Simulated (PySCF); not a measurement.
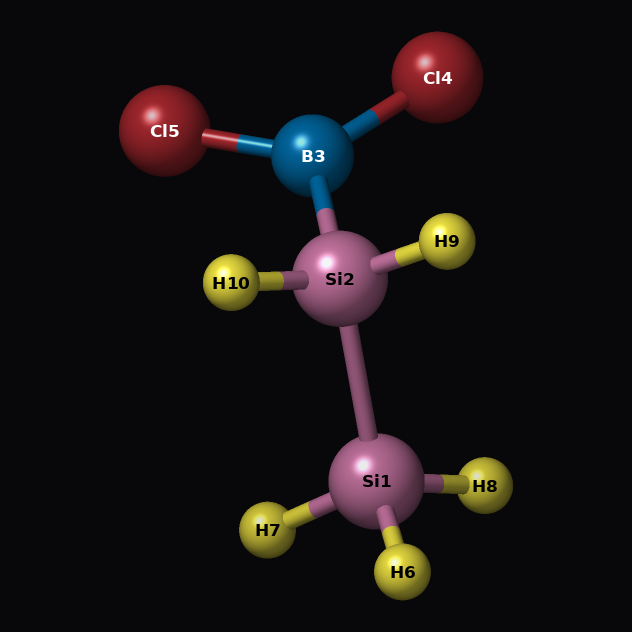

The geometry was computed by an optimisation with GFN2-xTB. No frequency run is at hand to confirm it as a minimum. Method: B3LYP/pcJ-1 indirect spin-spin coupling, non-relativistic, gas phase (PySCF 2.14.0). Isotopes: 11B, 1H, 29Si.

Give the spin–spin coupling constants of these pairs, with the number of bonds between them: Si1/H8, Si2/H10, Si1/H9, Si2/H6, B3/H9, B3/H6.

```json
{"pair": "Si1, H8", "bonds apart": "1", "J (Hz)": "−204.3"}
{"pair": "Si2, H10", "bonds apart": "1", "J (Hz)": "−198.3"}
{"pair": "Si1, H9", "bonds apart": "2", "J (Hz)": "−2.2"}
{"pair": "Si2, H6", "bonds apart": "2", "J (Hz)": "−5.5"}
{"pair": "B3, H9", "bonds apart": "2", "J (Hz)": "4.3"}
{"pair": "B3, H6", "bonds apart": "3", "J (Hz)": "10.3"}
```

The geometry is semi-empirical. Around B, Si such bond lengths and angles can be off by a tenth of an ångström or more and by several degrees, and values that hang on the shape move with them.

The B3LYP/pcJ-1 indirect spin-spin coupling run behind this (10 atoms in its input) took 38 s of wall time on one thread (processor not recorded).
